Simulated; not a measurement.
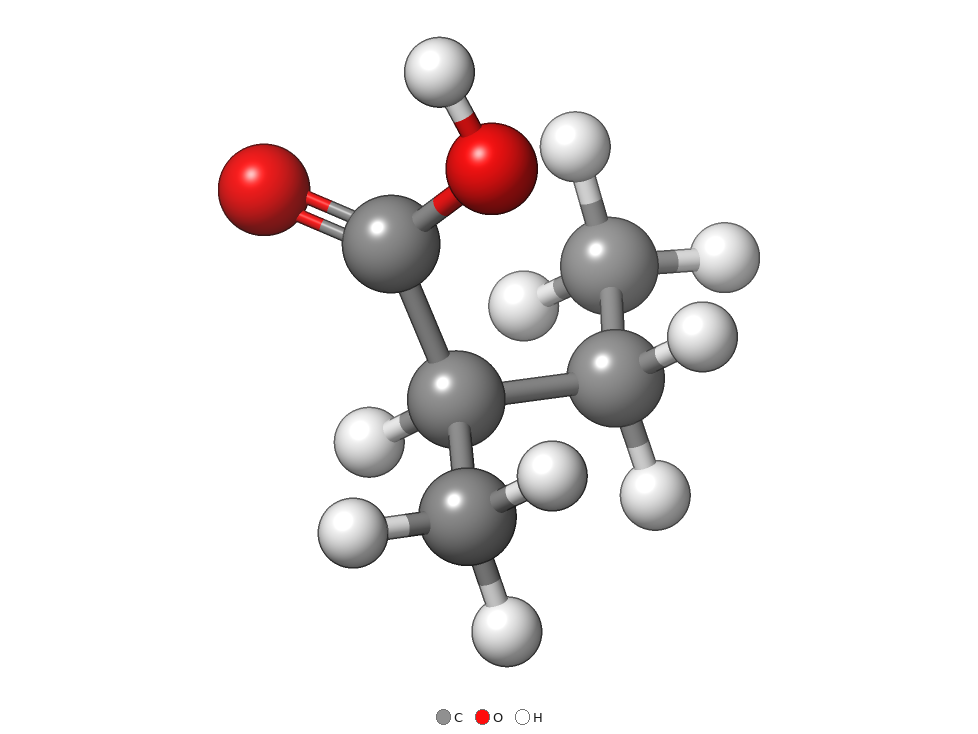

Starting geometry of the run.

Input file:

```yaml
crystal:
  periodic: [false, false, false]
  atoms:
    - {symbol: C, position_ang: [2.046065, -0.141996, 0.287742]}
    - {symbol: C, position_ang: [0.706746, -0.833526, 0.104546]}
    - {symbol: C, position_ang: [-0.348143, 0.044090, -0.567225]}
    - {symbol: C, position_ang: [-1.662418, -0.706005, -0.764090]}
    - {symbol: C, position_ang: [-0.589567, 1.313337, 0.209268]}
    - {symbol: O, position_ang: [-0.488896, 2.428924, -0.224531]}
    - {symbol: O, position_ang: [-0.956366, 1.072861, 1.483024]}
    - {symbol: H, position_ang: [2.450411, 0.198672, -0.669043]}
    - {symbol: H, position_ang: [2.777036, -0.815795, 0.739191]}
    - {symbol: H, position_ang: [1.959830, 0.732590, 0.938085]}
    - {symbol: H, position_ang: [0.831993, -1.729457, -0.512312]}
    - {symbol: H, position_ang: [0.322293, -1.172242, 1.071193]}
    - {symbol: H, position_ang: [0.027213, 0.376860, -1.538631]}
    - {symbol: H, position_ang: [-1.495648, -1.588193, -1.385984]}
    - {symbol: H, position_ang: [-2.409924, -0.081419, -1.257665]}
    - {symbol: H, position_ang: [-2.068789, -1.035705, 0.194059]}
    - {symbol: H, position_ang: [-1.101814, 1.937006, 1.892374]}
basis:
  gaussian: {orbitals: "6-31G*"}
hamiltonian: {xc: {name: BLYP}, dispersion: d3bj}
md: {timestep: 0.5 fs, n_steps: 30, ensemble: nve, temperature: 500, initial_velocities: maxwell_boltzmann, seed: 585}
```

Command:

```sh
dft run in.yaml --threads 2 --pin off --events-out ev --progress --plain --max-ram 20480MiB --backend cpu
```

Result (its end):

```
mean field -9438.52926182 eV, -346.8595527068 hartree, gradient 2.0e-5 eV, S^2 0.000000; 0 other end points of the search recorded, 0 dependent functions left out
the calculation of the forces begins
reference -9438.52955624 eV, -346.8595635269 hartree; 28, 28 occupied and 97, 97 virtual orbitals, 1545 factors
1545 factors; their error is unknown
mean field -9438.52926182 eV, -346.8595527068 hartree, gradient 1.8e-5 eV, S^2 0.000000; 1 other end points of the search recorded, 0 dependent functions left out
the calculation of the forces begins
reference -9438.52955624 eV, -346.8595635269 hartree; 28, 28 occupied and 97, 97 virtual orbitals, 1545 factors
md step    30: t =    15.00 fs  T =   342.0 K  F+E_penalty+E_count = -9439.31159773 eV  E_kin = 0.663058 eV  conserved = -9438.64853952 eV  (52 SCF iters)
Total energy: -9439.31189215 eV, -346.8883138413 hartree
Atom 0 at     2.015062    -0.102730     0.401465 Å, force    -0.714714    -0.441731     0.123612 eV/Å
Atom 1 at     0.711131    -0.906899     0.049606 Å, force     1.393529     0.585845    -0.359809 eV/Å
Atom 2 at    -0.320840     0.027679    -0.624833 Å, force     0.232404    -0.937069     0.231164 eV/Å
Atom 3 at    -1.715731    -0.679164    -0.725086 Å, force    -1.187373     1.612326    -0.441687 eV/Å
Atom 4 at    -0.510052     1.327603     0.150652 Å, force    -0.799517    -2.083479     1.495607 eV/Å
Atom 5 at    -0.577437     2.453736    -0.245560 Å, force     0.181761     1.737064    -1.069930 eV/Å
Atom 6 at    -0.855393     1.043348     1.504655 Å, force    -0.200683     0.741703    -0.769585 eV/Å
Atom 7 at     2.421946     0.409200    -0.482058 Å, force    -0.091121     0.263858    -0.050075 eV/Å
Atom 8 at     2.802361    -0.799023     0.734937 Å, force    -0.039749     0.176759     0.354581 eV/Å
Atom 9 at     1.714486     0.624374     1.192687 Å, force     0.694611    -0.193447    -0.279455 eV/Å
Atom 10 at     1.014317    -1.767390    -0.597283 Å, force    -0.576044     0.327082     0.122872 eV/Å
Atom 11 at     0.303384    -1.272881     0.975999 Å, force    -0.337534    -0.542439     0.648421 eV/Å
Atom 12 at     0.127155     0.271805    -1.590854 Å, force    -0.415942     0.286949    -0.476394 eV/Å
Atom 13 at    -1.728979    -1.538096    -1.418876 Å, force     0.233687    -0.094261     0.371832 eV/Å
Atom 14 at    -2.473319     0.063692    -1.157702 Å, force     0.711579    -0.684959     0.270651 eV/Å
Atom 15 at    -2.129931    -0.903543     0.290767 Å, force     0.515163    -0.277597    -0.570671 eV/Å
Atom 16 at    -1.276512     1.920929     1.733776 Å, force     0.399943    -0.476605     0.398865 eV/Å
Dipole moment:    -0.070605    -0.292415     0.027188 e Å
```

The run converged.

Cost: the run behind this (17 atoms in its input) took 77 s (wall time) on 2 threads of AMD EPYC 7R13. The host was shared, so the time is rough. The program was a development build.
